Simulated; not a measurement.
# Run report: C$_{3}$H$_{4}$O (charge +1), geometry relaxation

C$_{3}$H$_{4}$O, charge +1, multiplicity 2, computed with HF/3-21G, UHF.

The geometry was optimised with HF/3-21G. Figures and captions count atoms from 1; the log counts them from 0 in places.

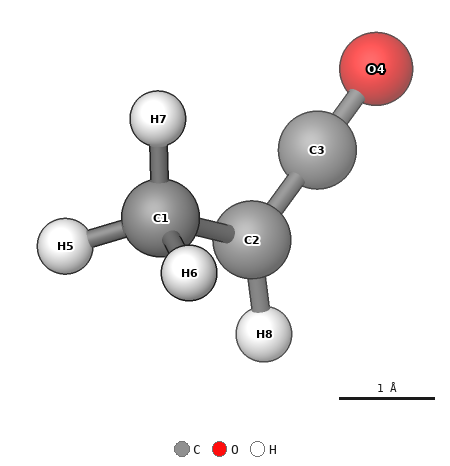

The starting structure (ball-and-stick view, seen at a tilt; atoms are numbered from 1 in the order of the input).

**Key numbers**

```csv
quantity,value
outcome,converged
total energy,−189.407994 hartree
basis functions,44
largest force,0.006 eV/Å
⟨S²⟩,0.813
SCF solution under orbital rotations,stable
hardware,"1 thread of Arm Neoverse V1, 24 GiB of memory available, shared host"
wall time,3.9 s
peak memory,0.092 GiB
```

**Input**
```yaml
crystal:
  periodic: [false, false, false]
  atoms:
    - {symbol: C, position_ang: [-0.527422, 0.803119, -0.186229]}
    - {symbol: C, position_ang: [-0.079735, -0.573364, 0.276049]}
    - {symbol: C, position_ang: [1.118653, -1.030057, 0.100030]}
    - {symbol: O, position_ang: [2.199583, -1.437513, -0.060678]}
    - {symbol: H, position_ang: [-1.347101, 0.717228, -0.890214]}
    - {symbol: H, position_ang: [-0.862187, 1.394853, 0.657941]}
    - {symbol: H, position_ang: [0.278515, 1.338304, -0.672906]}
    - {symbol: H, position_ang: [-0.780307, -1.212600, 0.775986]}
basis:
  gaussian: {orbitals: 3-21G.json}
total_charge: 1
magnetization: {spin_polarized: true, initial_magnetization: 1}
hamiltonian: {xc: hf}
relax: {}
```

Run as:
```bash
dft run run.yaml --threads 1 --pin off --max-ram 3480MiB --events-out events.jsonl --progress --plain --runs-dir runs
```

**Log**
```
The last accepted step is kept in runs//last_step.txt (removed where the run ends without a failure and the disk answers)
Functional definition: HF
  name "HF"
  exchange = exact_x
  correlation = 0
592 factors; integrals over basis functions are off by at most 5.0e-4 eV
mean field evaluation 1: about -5150.1682 eV, gradient 2.7e1 eV
mean field evaluation 2: about -5150.3946 eV, gradient 2.7e1 eV
mean field evaluation 4: about -5153.6365 eV, gradient 3.2e0 eV
mean field evaluation 8: about -5153.8294 eV, gradient 5.2e-1 eV
mean field evaluation 16: about -5153.8556 eV, gradient 2.6e-5 eV
mean field -5153.85564297 eV, -189.4007014703 hartree, gradient 2.7e-5 eV, S^2 0.851059; 0 other end points of the search recorded, 0 dependent functions left out
the calculation of the forces begins
reference -5153.85564297 eV, -189.4007014703 hartree; 15, 14 occupied and 29, 30 virtual orbitals, 592 factors
relax step   1: F+E_penalty+E_count = -5153.85564297 eV  Δ(F+E_penalty+E_count) = +0.000e0 eV  max|allowed force component| = 5.965e0 eV/Å  Δτ_max = 0.0000 Å  (60 SCF iters, accepted)
these checks for a lower state are left out or cut short: starts, cluster_reference, orbital_swaps, neighbouring_geometries, increment
592 factors; integrals over basis functions are off by at most 5.0e-4 eV
mean field -5154.02221803 eV, -189.4068229907 hartree, gradient 2.5e-5 eV, S^2 0.825211; 0 other end points of the search recorded, 0 dependent functions left out
the calculation of the forces begins
reference -5154.02221803 eV, -189.4068229907 hartree; 15, 14 occupied and 29, 30 virtual orbitals, 592 factors
relax step   2: F+E_penalty+E_count = -5154.02221803 eV  Δ(F+E_penalty+E_count) = -1.666e-1 eV  max|allowed force component| = 2.190e0 eV/Å  Δτ_max = 0.0274 Å  (59 SCF iters, accepted)
these checks for a lower state are left out or cut short: starts, cluster_reference, orbital_swaps, neighbouring_geometries, increment
592 factors; integrals over basis functions are off by at most 5.0e-4 eV
mean field evaluation 32: about -5154.0525 eV, gradient 1.7e-5 eV
mean field -5154.05250111 eV, -189.4079358737 hartree, gradient 2.6e-5 eV, S^2 0.812858; 0 other end points of the search recorded, 0 dependent functions left out
the calculation of the forces begins
reference -5154.05250111 eV, -189.4079358737 hartree; 15, 14 occupied and 29, 30 virtual orbitals, 592 factors
relax step   3: F+E_penalty+E_count = -5154.05250111 eV  Δ(F+E_penalty+E_count) = -3.028e-2 eV  max|allowed force component| = 2.906e-1 eV/Å  Δτ_max = 0.0200 Å  (57 SCF iters, accepted)
these checks for a lower state are left out or cut short: starts, cluster_reference, orbital_swaps, neighbouring_geometries, increment
592 factors; integrals over basis functions are off by at most 5.0e-4 eV
mean field -5154.05209394 eV, -189.4079209104 hartree, gradient 1.5e-5 eV, S^2 0.812803; 0 other end points of the search recorded, 0 dependent functions left out
the calculation of the forces begins
reference -5154.05209394 eV, -189.4079209104 hartree; 15, 14 occupied and 29, 30 virtual orbitals, 592 factors
relax step   4: F+E_penalty+E_count = -5154.05209394 eV  Δ(F+E_penalty+E_count) = +4.072e-4 eV  max|allowed force component| = 1.350e-1 eV/Å  Δτ_max = 0.0101 Å  (60 SCF iters, rejected (line search))
these checks for a lower state are left out or cut short: starts, cluster_reference, orbital_swaps, neighbouring_geometries, increment
592 factors; integrals over basis functions are off by at most 5.0e-4 eV
mean field -5154.05368783 eV, -189.4079794848 hartree, gradient 1.5e-5 eV, S^2 0.813553; 0 other end points of the search recorded, 0 dependent functions left out
the calculation of the forces begins
reference -5154.05368783 eV, -189.4079794848 hartree; 15, 14 occupied and 29, 30 virtual orbitals, 592 factors
relax step   5: F+E_penalty+E_count = -5154.05368783 eV  Δ(F+E_penalty+E_count) = -1.187e-3 eV  max|allowed force component| = 6.611e-2 eV/Å  Δτ_max = 0.0048 Å  (57 SCF iters, accepted)
these checks for a lower state are left out or cut short: starts, cluster_reference, orbital_swaps, neighbouring_geometries, increment
592 factors; integrals over basis functions are off by at most 5.0e-4 eV
mean field -5154.05403994 eV, -189.4079924244 hartree, gradient 1.5e-5 eV, S^2 0.812809; 0 other end points of the search recorded, 0 dependent functions left out
the calculation of the forces begins
reference -5154.05403994 eV, -189.4079924244 hartree; 15, 14 occupied and 29, 30 virtual orbitals, 592 factors
relax step   6: F+E_penalty+E_count = -5154.05403994 eV  Δ(F+E_penalty+E_count) = -3.521e-4 eV  max|allowed force component| = 3.445e-2 eV/Å  Δτ_max = 0.0064 Å  (59 SCF iters, accepted)
these checks for a lower state are left out or cut short: starts, cluster_reference, orbital_swaps, neighbouring_geometries, increment
592 factors; integrals over basis functions are off by at most 5.0e-4 eV
mean field evaluation 64: about -5153.7831 eV, gradient 2.9e-3 eV
mean field -5154.05407966 eV, -189.4079938842 hartree, gradient 1.5e-5 eV, S^2 0.812977; 0 other end points of the search recorded, 0 dependent functions left out
the calculation of the forces begins
reference -5154.05407966 eV, -189.4079938842 hartree; 15, 14 occupied and 29, 30 virtual orbitals, 592 factors
relax step   7: F+E_penalty+E_count = -5154.05407966 eV  Δ(F+E_penalty+E_count) = -3.972e-5 eV  max|allowed force component| = 3.876e-3 eV/Å  Δτ_max = 0.0018 Å  (60 SCF iters, accepted)
592 factors; integrals over basis functions are off by at most 5.0e-4 eV
mean field evaluation 96: about -5154.0541 eV, gradient 2.3e-5 eV
```

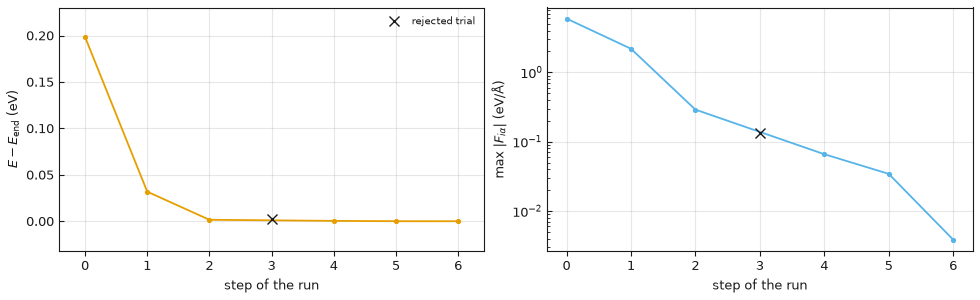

Progress of the relaxation, step by step (the first geometry is step 0 here and step 1 in the log).

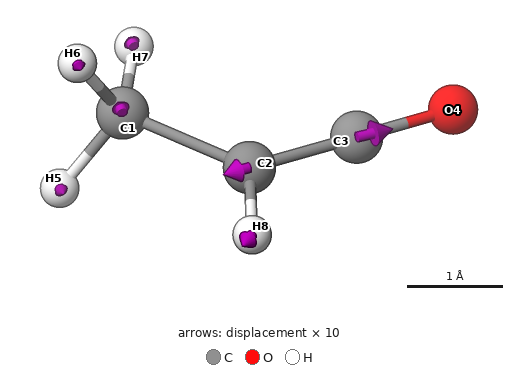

The starting structure with the displacements as pink arrows, magnified 10 times (ball-and-stick view, seen at a tilt). The two geometries are laid on each other by the best rigid fit. After 6 geometry steps the energy has fallen by 0.198 eV. Largest force component: 6 eV/Å at the start, 0.0039 eV/Å at the end. The line search rejected the trial step at point 3 (counted from 0) and went back. The largest move after the best rigid fit is that of C3, 0.044 Å. By element the largest moves are C 0.044 Å, H 0.023 Å, O 0.006 Å. Among the contacts that change: C2–C3 1.294 → 1.371 Å, C3–O4 1.166 → 1.127 Å, C2–H8 1.072 → 1.078 Å, C1–C2 1.519 → 1.514 Å. Among the angles that change: C1–C2–H8 119.3° → 121.8°, C2–C1–H5 110.4° → 108.4°. (Atoms are counted from 1 in the order of the input.)

```
mean field -5154.05407966 eV, -189.4079938842 hartree, gradient 1.5e-5 eV, S^2 0.812977; 1 other end points of the search recorded, 0 dependent functions left out
the calculation of the forces begins
reference -5154.05407966 eV, -189.4079938842 hartree; 15, 14 occupied and 29, 30 virtual orbitals, 592 factors
Total energy: -5154.05407966 eV, -189.4079938842 hartree
Atom 0 at    -0.518688     0.816784    -0.194915 Å, force    -0.000132     0.003066    -0.001406 eV/Å
Atom 1 at    -0.109876    -0.561629     0.280414 Å, force    -0.001340    -0.003485     0.002057 eV/Å
Atom 2 at     1.158142    -1.047743     0.095444 Å, force    -0.002488    -0.002064     0.001665 eV/Å
Atom 3 at     2.204423    -1.435895    -0.062854 Å, force     0.003876     0.003710    -0.002826 eV/Å
Atom 4 at    -1.350606     0.708786    -0.884065 Å, force     0.001293    -0.000544     0.000989 eV/Å
Atom 5 at    -0.866179     1.385638     0.662011 Å, force     0.000818    -0.001444    -0.000797 eV/Å
Atom 6 at     0.284285     1.350808    -0.680309 Å, force     0.000313    -0.002714     0.001119 eV/Å
Atom 7 at    -0.801502    -1.216779     0.784253 Å, force    -0.002340     0.003475    -0.000801 eV/Å
Dipole moment:    -0.403471    -0.012109     0.131865 e Å
```

**Trajectory as extended XYZ (Å, eV, eV/Å), 7 frames, from step=1 to step=7**
```
8
Properties=species:S:1:pos:R:3:forces:R:3 step=1 energy=-5153.85564
C    -0.5274    0.8031   -0.1862    0.4549   0.4418  -0.3357
C    -0.0797   -0.5734    0.2760   -3.2060   1.4061   0.3908
C     1.1187   -1.0301    0.1000    5.9653  -2.2680  -0.8786
O     2.1996   -1.4375   -0.0607   -2.8233   1.0870   0.4097
H    -1.3471    0.7172   -0.8902   -0.0806  -0.2398   0.0742
H    -0.8622    1.3949    0.6579   -0.0534  -0.2019   0.1609
H     0.2785    1.3383   -0.6729   -0.0538  -0.0207   0.0257
H    -0.7803   -1.2126    0.7760   -0.2032  -0.2045   0.1530
8
Properties=species:S:1:pos:R:3:forces:R:3 step=2 energy=-5154.02222
C    -0.5171    0.8160   -0.1950    0.1145   0.0367  -0.0516
C    -0.0899   -0.5625    0.2747   -1.3597   0.5879   0.1677
C     1.1436   -1.0410    0.0971    2.1896  -0.9069  -0.2899
O     2.1977   -1.4444   -0.0572   -0.8962   0.3762   0.1167
H    -1.3492    0.6953   -0.8815   -0.0145   0.0227   0.0211
H    -0.8636    1.3742    0.6690   -0.0274   0.0050  -0.0200
H     0.2778    1.3632   -0.6836   -0.0456  -0.0594   0.0404
H    -0.7994   -1.2007    0.7765    0.0393  -0.0622   0.0156
8
Properties=species:S:1:pos:R:3:forces:R:3 step=3 energy=-5154.05250
C    -0.5199    0.8183   -0.1953    0.0647  -0.0591   0.0039
C    -0.1012   -0.5618    0.2773   -0.2906   0.1495   0.0308
C     1.1617   -1.0496    0.0950   -0.0559  -0.0102   0.0213
O     2.2052   -1.4434   -0.0596    0.1781  -0.0487  -0.0349
H    -1.3535    0.7060   -0.8817    0.0145  -0.0060  -0.0048
H    -0.8692    1.3823    0.6641    0.0159  -0.0045   0.0001
H     0.2805    1.3551   -0.6809   -0.0046   0.0228  -0.0089
H    -0.8036   -1.2068    0.7810    0.0779  -0.0437  -0.0074
8
Properties=species:S:1:pos:R:3:forces:R:3 step=4 energy=-5154.05209 accepted=F
C    -0.5156    0.8161   -0.1956   -0.1050  -0.0152   0.0387
C    -0.1091   -0.5626    0.2802   -0.0448   0.1197  -0.0350
C     1.1561   -1.0452    0.0948    0.0015  -0.0988   0.0426
O     2.2006   -1.4371   -0.0610    0.1350  -0.0132  -0.0370
H    -1.3454    0.7015   -0.8856   -0.0481   0.0431   0.0252
H    -0.8594    1.3801    0.6654   -0.0621   0.0232  -0.0198
H     0.2769    1.3610   -0.6824    0.1134  -0.0502  -0.0137
H    -0.8042   -1.2137    0.7841    0.0101  -0.0086  -0.0010
8
Properties=species:S:1:pos:R:3:forces:R:3 step=5 energy=-5154.05369
C    -0.5192    0.8179   -0.1953    0.0176  -0.0233   0.0048
C    -0.1057   -0.5604    0.2783   -0.0406   0.0418  -0.0039
C     1.1611   -1.0492    0.0951    0.0450  -0.0410   0.0038
O     2.2065   -1.4429   -0.0604   -0.0661   0.0413   0.0023
H    -1.3525    0.7062   -0.8822    0.0045   0.0057  -0.0049
H    -0.8681    1.3826    0.6637    0.0047   0.0071  -0.0036
H     0.2807    1.3553   -0.6811    0.0063   0.0058  -0.0047
H    -0.8028   -1.2096    0.7819    0.0286  -0.0374   0.0063
8
Properties=species:S:1:pos:R:3:forces:R:3 step=6 energy=-5154.05404
C    -0.5185    0.8169   -0.1950   -0.0117   0.0003   0.0047
C    -0.1093   -0.5610    0.2804    0.0146   0.0015  -0.0090
C     1.1587   -1.0474    0.0951   -0.0344  -0.0082   0.0154
O     2.2042   -1.4375   -0.0623    0.0269   0.0033  -0.0099
H    -1.3505    0.7077   -0.8837   -0.0012   0.0052  -0.0001
H    -0.8663    1.3848    0.6624   -0.0021   0.0043  -0.0032
H     0.2833    1.3520   -0.6805    0.0093  -0.0014  -0.0021
H    -0.8016   -1.2156    0.7836   -0.0014  -0.0051   0.0041
8
Properties=species:S:1:pos:R:3:forces:R:3 step=7 energy=-5154.05408
C    -0.5187    0.8168   -0.1949   -0.0001   0.0031  -0.0014
C    -0.1099   -0.5616    0.2804   -0.0013  -0.0035   0.0021
C     1.1581   -1.0477    0.0954   -0.0025  -0.0021   0.0017
O     2.2044   -1.4359   -0.0629    0.0039   0.0037  -0.0028
H    -1.3506    0.7088   -0.8841    0.0013  -0.0005   0.0010
H    -0.8662    1.3856    0.6620    0.0008  -0.0014  -0.0008
H     0.2843    1.3508   -0.6803    0.0003  -0.0027   0.0011
H    -0.8015   -1.2168    0.7843   -0.0023   0.0035  -0.0008
```
